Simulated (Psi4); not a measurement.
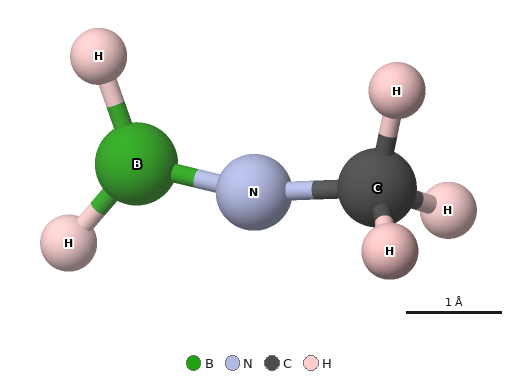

The structure as given in the input (ball-and-stick view, seen at a tilt).

## Run report: CH₅BN (charge +1), single-point calculation (part 1 of 2)

- system: CH₅BN, charge +1
- method: OMP2/def2-SVPD, RHF (Psi4 1.11)

The geometry is that of the parent species in another charge or spin state. The geometry comes from this level: PBE0-D4/def2-TZVP.

The program's output:
```
Psi4 1.11 release

   => Loading Basis Set <=

    Name: DEF2-SVPD
    Role: ORBITAL
    Keyword: BASIS

         ---------------------------------------------------------
                                   SCF
                              RHF Reference
                        1 Threads,   2098 MiB Core
         ---------------------------------------------------------

  ==> Geometry <==

    Molecular point group: c1
    Full point group: C1

    Geometry (in Angstrom), charge = 1, multiplicity = 1:

       Center              X                  Y                   Z               Mass
    ------------   -----------------  -----------------  -----------------  -----------------
         B            0.000024793369     0.142221412460    -1.396236153754    11.009305360000
         N            0.000024793369     0.142221412460    -0.064057153754    14.003074004430
         C            0.000024793369    -0.227493382713     1.275633714741    12.000000000000
         H           -0.004673482145    -0.919251773854    -1.977035948041     1.007825032230
         H            0.004410093804     1.173155271024    -2.017092411147     1.007825032230
         H           -0.890454037469     0.131289757680     1.803428419383     1.007825032230
         H            0.895950958090     0.121158784910     1.800887338637     1.007825032230
         H           -0.006144068885    -1.327303398552     1.343333925078     1.007825032230

  Running in c1 symmetry.

  Rotational constants: A =      2.97079  B =      0.28018  C =      0.26918 [cm^-1]
  Rotational constants: A =  89062.14489  B =   8399.63408  C =   8069.93622 [MHz]
  Nuclear repulsion =   63.858630363550844

  Charge       = 1
  Multiplicity = 1
  Electrons    = 22
  Nalpha       = 11
  Nbeta        = 11

  ==> Algorithm <==

  SCF Algorithm Type is PK.
  DIIS enabled.
  MOM disabled.
  Fractional occupation disabled.
  Guess Type is SAD.
  Energy threshold   = 1.00e-09
  Density threshold  = 1.00e-08
  Integral threshold = 1.00e-12

  ==> Primary Basis <==

  Basis Set: DEF2-SVPD
    Blend: DEF2-SVPD
    Number of shells: 44
    Number of basis functions: 100
    Number of Cartesian functions: 106
    Spherical Harmonics?: true
    Max angular momentum: 2

  ==> Integral Setup <==

  Using in-core PK algorithm.
   Calculation information:
      Number of atoms:                   8
      Number of AO shells:              44
      Number of primitives:             72
      Number of atomic orbitals:       106
      Number of basis functions:       100

      Integral cutoff                 1.00e-12
      Number of threads:                 1

  Performing in-core PK
  Using 25507550 doubles for integral storage.
  We computed 486968 shell quartets total.
  Whereas there are 490545 unique shell quartets.

  ==> DiskJK: Disk-Based J/K Matrices <==

    J tasked:                  Yes
    K tasked:                  Yes
    wK tasked:                  No
    Memory [MiB]:             1573
    Schwarz Cutoff:          1E-12

  Minimum eigenvalue in the overlap matrix is 1.0197508671E-04.
  Reciprocal condition number of the overlap matrix is 1.1668401283E-05.
    Using symmetric orthogonalization.

  ==> Pre-Iterations <==

  SCF Guess: Superposition of Atomic Densities via on-the-fly atomic UHF (no occupation information).

   -------------------------
    Irrep   Nso     Nmo
   -------------------------
     A        100     100
   -------------------------
    Total     100     100
   -------------------------

  ==> Iterations <==

                        Total Energy        Delta E     RMS |[F,P]|

   @RHF iter SAD:  -118.86901231581876   -1.18869e+02   0.00000e+00
   @RHF iter   1:  -119.36887891161970   -4.99867e-01   2.26994e-03 DIIS/ADIIS
   @RHF iter   2:  -119.42653338581266   -5.76545e-02   8.95135e-04 DIIS/ADIIS
   @RHF iter   3:  -119.43868044094654   -1.21471e-02   4.18705e-04 DIIS/ADIIS
   @RHF iter   4:  -119.44176062811694   -3.08019e-03   2.58642e-04 DIIS/ADIIS
   @RHF iter   5:  -119.44294481152855   -1.18418e-03   5.42389e-05 DIIS
   @RHF iter   6:  -119.44302174344190   -7.69319e-05   1.52422e-05 DIIS
   @RHF iter   7:  -119.44302556491925   -3.82148e-06   5.12315e-06 DIIS
   @RHF iter   8:  -119.44302597544404   -4.10525e-07   1.36849e-06 DIIS
   @RHF iter   9:  -119.44302601679303   -4.13490e-08   3.23322e-07 DIIS
   @RHF iter  10:  -119.44302601881769   -2.02466e-09   7.93480e-08 DIIS
   @RHF iter  11:  -119.44302601896597   -1.48276e-10   4.16762e-08 DIIS
   @RHF iter  12:  -119.44302601903294   -6.69758e-11   2.91223e-08 DIIS
   @RHF iter  13:  -119.44302601909580   -6.28546e-11   1.98931e-08 DIIS
   @RHF iter  14:  -119.44302601913776   -4.19647e-11   1.25904e-08 DIIS
   @RHF iter  15:  -119.44302601915986   -2.20979e-11   3.78604e-09 DIIS
  Energy and wave function converged.

  ==> Post-Iterations <==

    Orbital Energies [Eh]
    ---------------------

    Doubly Occupied:

       1A    -15.961939     2A    -11.528784     3A     -7.869897
       4A     -1.477315     5A     -1.203639     6A     -0.970498
       7A     -0.888887     8A     -0.853882     9A     -0.827860
      10A     -0.744539    11A     -0.714938

    Virtual:

      12A     -0.275031    13A     -0.092164    14A     -0.081905
      15A     -0.036441    16A     -0.005620    17A      0.003665
      18A      0.020010    19A      0.022827    20A      0.033913
      21A      0.043543    22A      0.060265    23A      0.084212
      24A      0.092250    25A      0.108055    26A      0.109360
      27A      0.164914    28A      0.168456    29A      0.182404
      30A      0.200696    31A      0.213021    32A      0.227655
      33A      0.252371    34A      0.252617    35A      0.256025
      36A      0.277010    37A      0.282463    38A      0.289579
      39A      0.291213    40A      0.296397    41A      0.305599
      42A      0.323673    43A      0.349125    44A      0.358150
      45A      0.375678    46A      0.398276    47A      0.410371
      48A      0.430251    49A      0.432331    50A      0.453389
      51A      0.491844    52A      0.521059    53A      0.539639
      54A      0.588628    55A      0.676359    56A      0.699265
      57A      0.838611    58A      0.862487    59A      0.923475
      60A      0.924417    61A      0.953553    62A      0.959770
      63A      0.965789    64A      1.016392    65A      1.025634
      66A      1.195966    67A      1.206853    68A      1.301412
      69A      1.314668    70A      1.369605    71A      1.390679
      72A      1.487410    73A      1.560285    74A      1.580778
      75A      1.653616    76A      1.685436    77A      1.691650
      78A      1.839980    79A      1.870029    80A      1.895552
      81A      1.975878    82A      1.982967    83A      1.999730
      84A      2.043695    85A      2.075758    86A      2.140987
      87A      2.287585    88A      2.368765    89A      2.395761
      90A      2.414031    91A      2.466658    92A      2.499734
      93A      2.680380    94A      2.773652    95A      2.846504
      96A      2.918326    97A      3.052370    98A      3.172843
      99A      3.243683   100A      3.486253

    Final Occupation by Irrep:
              A
    DOCC [    11 ]
    NA   [    11 ]
    NB   [    11 ]

  @RHF Final Energy:  -119.44302601915986

   => Energetics <=

    Nuclear Repulsion Energy =             63.8586303635508443
    One-Electron Energy =                -280.5189571665633821
    Two-Electron Energy =                  97.2173007838526786
    Total Energy =                       -119.4430260191598592

Computation Completed

Properties will be evaluated at   0.000000,   0.000000,   0.000000 [a0]

Properties computed using the SCF density matrix

 Multipole Moments:

 ------------------------------------------------------------------------------------
     Multipole            Electronic (a.u.)      Nuclear  (a.u.)        Total (a.u.)
 ------------------------------------------------------------------------------------

 L = 1.  Multiply by 2.5417464519 to convert [e a0] to [Debye]
 Dipole X            :          0.0004160           -0.0008773           -0.0004613
 Dipole Y            :          0.6962256           -0.9056601           -0.2094346
 Dipole Z            :         -2.1327016            2.2256113            0.0929097
 Magnitude           :                                                    0.2291184

 ------------------------------------------------------------------------------------

	total time  =          4 seconds =       0.07 minutes
  Constructing Basis Sets for DFOCC...

   => Loading Basis Set <=

    Name: (DEF2-SVPD AUX)
    Role: JKFIT
    Keyword: DF_BASIS_SCF

   => Loading Basis Set <=

    Name: (DEF2-SVPD AUX)
    Role: RIFIT
    Keyword: DF_BASIS_CC

  Module DFOCC Options:
  ----------------------------------------------------------------------------
  ACTIVE                        => (empty)
  BASIS_RELATIVISTIC            => (empty)
  BENCH                         => (empty)
  CC_DIIS_MAX_VECS              => (empty)
  CC_DIIS_MIN_VECS              => (empty)
  CC_LAMBDA                     => (empty)
  CC_MAXITER                    => (empty)
  CC_TYPE                       => (empty)
  CHOLESKY                      => FALSE           !
  CHOLESKY_TOLERANCE            => (empty)
  CI_TYPE                       => (empty)
  COMPUT_S2                     => (empty)
  CUBEPROP_BASIS_FUNCTIONS      => (empty)
  CUBEPROP_FILEPATH             => (empty)
  CUBEPROP_ISOCONTOUR_THRESHOLD => (empty)
  CUBEPROP_ORBITALS             => (empty)
  CUBEPROP_TASKS                => (empty)
  CUBIC_BASIS_TOLERANCE         => (empty)
  CUBIC_BLOCK_MAX_POINTS        => (empty)
  CUBIC_GRID_OVERAGE            => (empty)
  CUBIC_GRID_SPACING            => (empty)
  CUTOFF                        => (empty)
  DDX                           => (empty)
  DEBUG                         => (empty)
  DERTYPE                       => (empty)
  DF_BASIS_CC                   => (empty)
  DIE_IF_NOT_CONVERGED          => (empty)
  DKH_ORDER                     => (empty)
  DOCC                          => (empty)
  DO_DIIS                       => (empty)
  DO_LEVEL_SHIFT                => (empty)
  DO_SCS                        => FALSE           !
  DO_SOS                        => FALSE           !
  E3_SCALE                      => (empty)
  EKT_IP                        => (empty)
  EXTERNAL_POTENTIAL_SYMMETRY   => (empty)
  E_CONVERGENCE                 => 1e-09           !
  FREEZE_CORE                   => (empty)
  FREEZE_CORE_POLICY            => (empty)
  FROZEN_DOCC                   => (empty)
  FROZEN_UOCC                   => (empty)
  HESS_TYPE                     => (empty)
  INTEGRAL_CUTOFF               => (empty)
  INTEGRAL_PACKAGE              => (empty)
  LEVEL_SHIFT                   => (empty)
  LINEQ_SOLVER                  => (empty)
  LITERAL_CFOUR                 => (empty)
  LS_THC_BASIS_TOLERANCE        => (empty)
  LS_THC_DF                     => (empty)
  LS_THC_PRUNING_SCHEME         => (empty)
  LS_THC_RADIAL_POINTS          => (empty)
  LS_THC_SPHERICAL_POINTS       => (empty)
  LS_THC_S_EPSILON              => (empty)
  LS_THC_WEIGHTS_TOLERANCE      => (empty)
  MAT_NUM_COLUMN_PRINT          => (empty)
  MAX_MOGRAD_CONVERGENCE        => (empty)
  MAX_RADIAL_MOMENT             => (empty)
  MBIS_D_CONVERGENCE            => (empty)
```

Timing: the Psi4 run behind this (8 atoms in its input) took 38 s of wall time on one thread of Intel Xeon Platinum 8175M (Skylake/Cascade Lake). Launch command: `psi4 -n 1 calc.in calc.out`. The host was shared with other jobs.
